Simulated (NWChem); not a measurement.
## BPH4: energy and gradient calculation

BPH4, computed with B3LYP/6-31G*, RKS (NWChem 7.3.0).

The geometry comes from this level: GFN2-xTB.

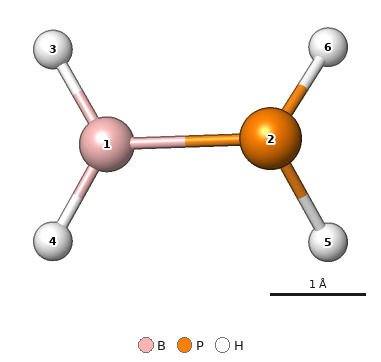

Fig. 1: The structure (ball-and-stick view, seen on its broad side; atoms are numbered from 1 in the order of the input). Bond lengths as drawn: B–H 1.17 Å, B–P 1.84 Å and H–P 1.38 Å.

## Input file
```
start input
memory total 2200 mb

geometry units angstroms noautosym nocenter noautoz
  B     0.002660   -0.867960    0.118880
  P     0.378740    0.928770    0.259630
  H    -0.777460   -1.351190    0.842930
  H     0.659230   -1.540870   -0.575930
  H     0.599110    1.319050   -1.043720
  H    -0.862270    1.512200    0.398210
end

basis
  * library 6-31G*
end

dft
  xc b3lyp
  grid xfine
  convergence energy 1e-08
  iterations 100
  mulliken
  print low
end

task dft gradient
```

Machine: 1 thread of Intel Xeon @ 2.90GHz (Ice Lake), 16 GiB of memory available, shared host.

Command:
```bash
nwchem input.nw > input.out
```

## The program's output
```
Northwest Computational Chemistry Package (NWChem) 7.3.0
             --------------------------------------------------------

           Job information
           ---------------

    nwchem branch   = 7.3.0
    use scalapack   = T
    input           = input.nw
    prefix          = input.
    data base       = ./input.db
    status          = startup
    nproc           =        1

           Memory information
           ------------------

    heap     =     72089596 doubles =      550.0 Mbytes
    stack    =     72089601 doubles =      550.0 Mbytes
    global   =    144179200 doubles =     1100.0 Mbytes (distinct from heap & stack)
    total    =    288358397 doubles =     2200.0 Mbytes
    verify   = yes
    hardfail = no

           Directory information
           ---------------------

  0 permanent = .
  0 scratch   = .

                                NWChem Input Module
                                -------------------

 Scaling coordinates for geometry "geometry" by  1.889725989
 (inverse scale =  0.529177249)

                             Geometry "geometry" -> ""
                             -------------------------

 Output coordinates in angstroms (scale by  1.889725989 to convert to a.u.)

  No.       Tag          Charge          X              Y              Z
 ---- ---------------- ---------- -------------- -------------- --------------
    1 B                    5.0000     0.00266000    -0.86796000     0.11888000
    2 P                   15.0000     0.37874000     0.92877000     0.25963000
    3 H                    1.0000    -0.77746000    -1.35119000     0.84293000
    4 H                    1.0000     0.65923000    -1.54087000    -0.57593000
    5 H                    1.0000     0.59911000     1.31905000    -1.04372000
    6 H                    1.0000    -0.86227000     1.51220000     0.39821000

      Atomic Mass
      -----------

      B                 11.009310
      P                 30.973760
      H                  1.007825

 Effective nuclear repulsion energy (a.u.)      46.9148316331

            Nuclear Dipole moment (a.u.)
            ----------------------------
        X                 Y               Z
 ---------------- ---------------- ----------------
    10.0401330746    18.0108650136     7.7674163199

            XYZ format geometry
            -------------------
     6
 geometry
 B                     0.00266000    -0.86796000     0.11888000
 P                     0.37874000     0.92877000     0.25963000
 H                    -0.77746000    -1.35119000     0.84293000
 H                     0.65923000    -1.54087000    -0.57593000
 H                     0.59911000     1.31905000    -1.04372000
 H                    -0.86227000     1.51220000     0.39821000

 ==============================================================================
                                internuclear distances
 ------------------------------------------------------------------------------
       center one      |      center two      | atomic units |  angstroms
 ------------------------------------------------------------------------------
    2 P                |   1 B                |     3.47909  |     1.84106
    3 H                |   1 B                |     2.20892  |     1.16891
    4 H                |   1 B                |     2.20916  |     1.16904
    5 H                |   2 P                |     2.60454  |     1.37826
    6 H                |   2 P                |     2.60460  |     1.37830
 ------------------------------------------------------------------------------
                         number of included internuclear distances:          5
 ==============================================================================

 ==============================================================================
                                 internuclear angles
 ------------------------------------------------------------------------------
        center 1       |       center 2       |       center 3       |  degrees
 ------------------------------------------------------------------------------
    2 P                |   1 B                |   3 H                |   119.50
    2 P                |   1 B                |   4 H                |   119.50
    3 H                |   1 B                |   4 H                |   120.33
    1 B                |   2 P                |   5 H                |   103.69
    1 B                |   2 P                |   6 H                |   103.70
    5 H                |   2 P                |   6 H                |    96.84
 ------------------------------------------------------------------------------
                            number of included internuclear angles:          6
 ==============================================================================

 Summary of "ao basis" -> "" (cartesian)
 ------------------------------------------------------------------------------
       Tag                 Description            Shells   Functions and Types
 ---------------- ------------------------------  ------  ---------------------
 *                           6-31G*                   on all atoms

                                 NWChem DFT Module
                                 -----------------

                      Basis "ao basis" -> "ao basis" (cartesian)
                      -----
  [basis functions not shown]

 Summary of "ao basis" -> "ao basis" (cartesian)
 ------------------------------------------------------------------------------
       Tag                 Description            Shells   Functions and Types
 ---------------- ------------------------------  ------  ---------------------
 B                           6-31G*                  6       15   3s2p1d
 P                           6-31G*                  8       19   4s3p1d
 H                           6-31G*                  2        2   2s

  Caching 1-el integrals
   Time after variat. SCF:      0.2

     ---------------------------------------------
      Total Density - Mulliken Population Analysis
     ---------------------------------------------

    Atom       Charge   Shell Charges
 -----------   ------   -------------------------------------------------------
    1 B    5     5.02   2.00  0.62  1.20  0.54  0.59  0.07
    2 P   15    15.23   2.00  2.00  5.98  1.14  2.44  0.47  1.09  0.10
    3 H    1     0.99   0.50  0.49
    4 H    1     0.99   0.50  0.49
    5 H    1     0.88   0.45  0.44
    6 H    1     0.88   0.45  0.44
   Time prior to 1st pass:      0.2

           Memory utilization after 1st SCF pass:
           Heap Space remaining (MW):       34.51            34513828
          Stack Space remaining (MW):       72.09            72089204

   convergence    iter        energy       DeltaE   RMS-Dens  Diis-err    time
 ---------------- ----- ----------------- --------- --------- ---------  ------
 d= 0,ls=0.0,diis     1   -368.5546996733 -4.15D+02  1.13D-02  2.17D-01     1.5
 d= 0,ls=0.0,diis     2   -368.5758174083 -2.11D-02  5.66D-03  1.97D-02     2.6
 d= 0,ls=0.0,diis     3   -368.5773628877 -1.55D-03  2.83D-03  1.05D-02     3.8
 d= 0,ls=0.0,diis     4   -368.5793261923 -1.96D-03  5.81D-04  3.56D-04     5.0
 d= 0,ls=0.0,diis     5   -368.5793995791 -7.34D-05  7.71D-05  4.72D-06     6.2
 d= 0,ls=0.0,diis     6   -368.5794003215 -7.42D-07  1.80D-05  2.97D-07     7.4
 d= 0,ls=0.0,diis     7   -368.5794003711 -4.95D-08  3.49D-06  1.43D-08     8.6
 d= 0,ls=0.0,diis     8   -368.5794003738 -2.70D-09  6.54D-07  3.32D-10     9.9

         Total DFT energy =     -368.579400373780
      One electron energy =     -600.338343048012
           Coulomb energy =      213.664234675751
    Exchange-Corr. energy =      -28.820123634665
 Nuclear repulsion energy =       46.914831633147

 Numeric. integr. density =       23.999999983022

     Total iterative time =      9.6s

     ---------------------------------------------
      Total Density - Mulliken Population Analysis
     ---------------------------------------------

    Atom       Charge   Shell Charges
 -----------   ------   -------------------------------------------------------
    1 B    5     5.04   1.99  0.58  1.44  0.45  0.51  0.06
    2 P   15    15.09   2.00  1.99  5.97  1.23  2.51  0.44  0.88  0.07
    3 H    1     0.98   0.53  0.46
    4 H    1     0.98   0.53  0.46
    5 H    1     0.95   0.52  0.44
    6 H    1     0.95   0.52  0.44

     -------------------------------------------
      Total Density - Lowdin Population Analysis
     -------------------------------------------

    Atom       Charge   Shell Charges
 -----------   ------   -------------------------------------------------------
    1 B    5     5.31   1.98  0.32  1.29  0.34  0.94  0.45
    2 P   15    14.96   2.00  1.98  5.89  0.50  2.22  0.37  1.31  0.70
    3 H    1     0.92   0.49  0.43
    4 H    1     0.92   0.49  0.43
    5 H    1     0.94   0.50  0.44
    6 H    1     0.94   0.50  0.44

                         DFT ENERGY GRADIENTS

    atom               coordinates                        gradient
                 x          y          z           x          y          z
   1 B       0.005027  -1.640207   0.224651    0.000196   0.001433   0.000080
   2 P       0.715715   1.755121   0.490630   -0.010525  -0.002462  -0.010337
   3 H      -1.469186  -2.553379   1.592907    0.008269   0.005716  -0.007411
   4 H       1.245764  -2.911822  -1.088350   -0.006588   0.007639   0.007242
   5 H       1.132154   2.492643  -1.972345   -0.006789  -0.004703   0.016188
   6 H      -1.629454   2.857644   0.752508    0.015437  -0.007624  -0.005763

 Task  times  cpu:       12.3s     wall:       12.3s
 Total times  cpu:       12.3s     wall:       12.3s
```

## Results in brief

```csv
quantity,value
outcome,converged
total energy,−368.579400 hartree
largest force,0.934 eV/Å
wall time,13 s
peak memory,0.13 GiB
```
